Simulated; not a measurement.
# Ti/MgO/Al, plane by plane

A film of MgO between Ti and Al, with empty space beyond the electrodes. The picture shows the structure after relaxing the atoms with PBE.

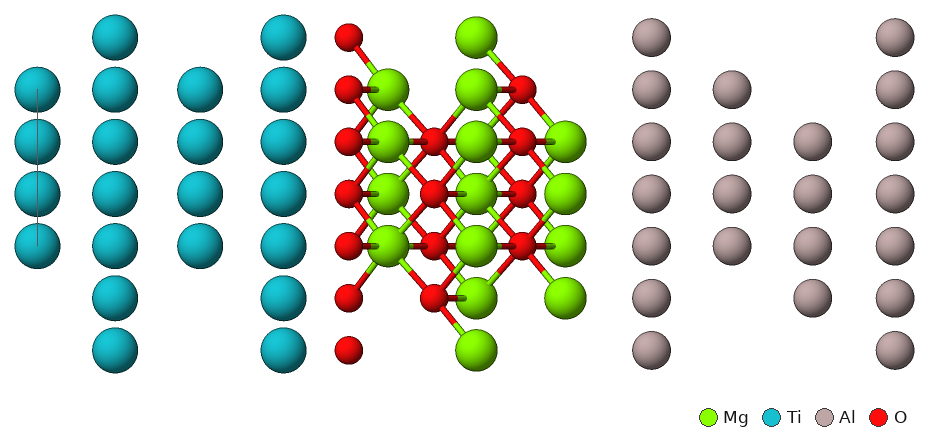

MgO has the rock-salt structure here. Left to right the picture shows four planes of Ti, six planes that each hold Mg or O, and four planes of Al. From its first to its last plane the MgO film measures 6.09 Å. Next to it the electrodes' nearest planes stand 1.83 Å away on the left and 2.42 Å on the right. To share one net in the plane, the materials are stretched (+) or compressed (−) along the interface: MgO by −2.5 % and Al by +2.6 %.

| plane | atoms | distance to the next (Å) |
| --- | --- | --- |
| 1 | 1 Ti | 2.18 |
| 2 | 1 Ti | 2.39 |
| 3 | 1 Ti | 2.34 |
| 4 | 1 Ti | 1.83 |
| 5 | 1 O | 1.10 |
| 6 | 1 Mg | 1.30 |
| 7 | 1 O | 1.19 |
| 8 | 1 Mg | 1.29 |
| 9 | 1 O | 1.21 |
| 10 | 1 Mg | 2.42 |
| 11 | 1 Al | 2.26 |
| 12 | 1 Al | 2.27 |
| 13 | 1 Al | 2.31 |
| 14 | 1 Al |  |

The run (relaxation of atoms, PBE, Mg3Ti4Al4O3, 14 atoms, k-mesh 12×12×1, cutoff 420 eV) took 39 s on 4 threads of Intel Xeon Platinum 8488C (Sapphire Rapids), shared host.
